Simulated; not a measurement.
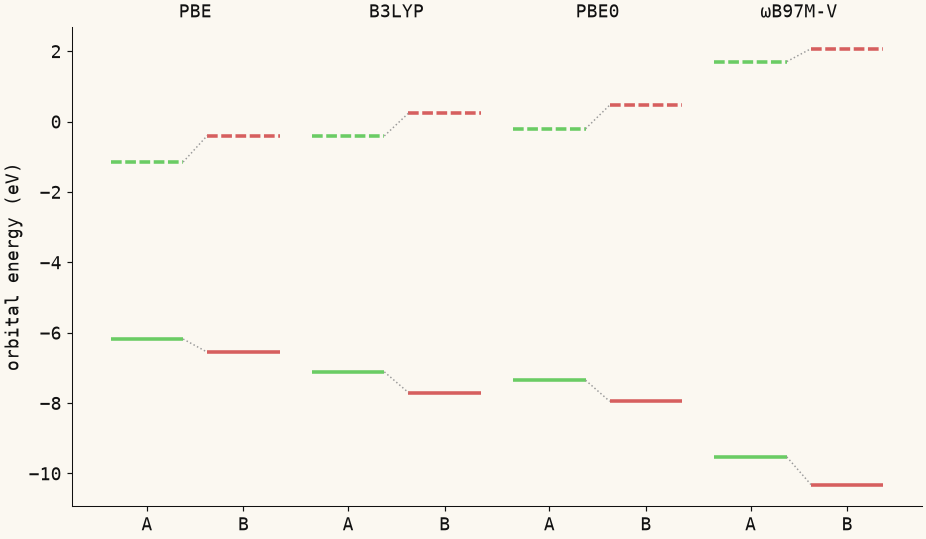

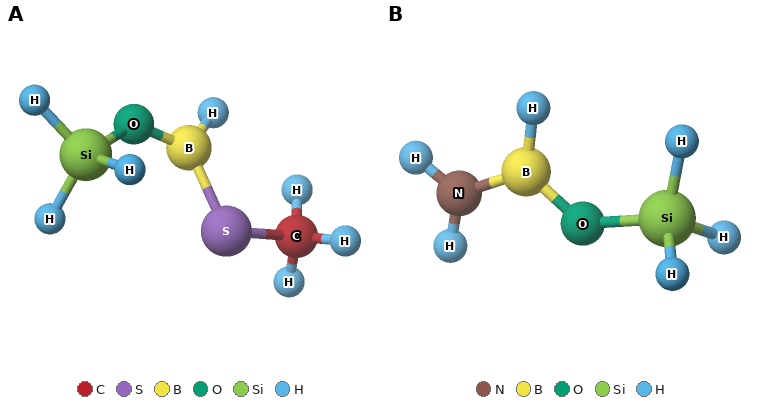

One change: A, CH₇BOSSi (SMILES CSBO[SiH3]), becomes B, BSiNH₆O (SMILES NBO[SiH3]). CH₃S (bound through S) on B is replaced by NH₂. HOMO (solid) and LUMO (dashed) computed in def2-TZVPP at PBE0-D4/def2-TZVP geometries, both minima by their frequencies, gas phase. Empty levels above zero depend strongly on the basis.

> What does the change do to HOMO and LUMO?

PBE: the HOMO falls by 0.37 eV, the LUMO rises by 0.75 eV, and the separation goes from 5.03 to 6.16 eV. B3LYP: the HOMO falls by 0.59 eV, the LUMO rises by 0.65 eV, and the separation goes from 6.71 to 7.94 eV. PBE0: the HOMO falls by 0.60 eV, the LUMO rises by 0.67 eV, and the separation goes from 7.15 to 8.42 eV. ωB97M-V: the HOMO falls by 0.79 eV, the LUMO rises by 0.37 eV, and the separation goes from 11.24 to 12.39 eV.

> Do the functionals agree on the effect?

They agree on the direction for both levels; the HOMO shift lies between −0.79 and −0.37 eV and the LUMO shift between 0.37 and 0.75 eV, while the separations themselves differ by up to 6.2 eV between functionals.

Caveats: one conformer of each flexible molecule.
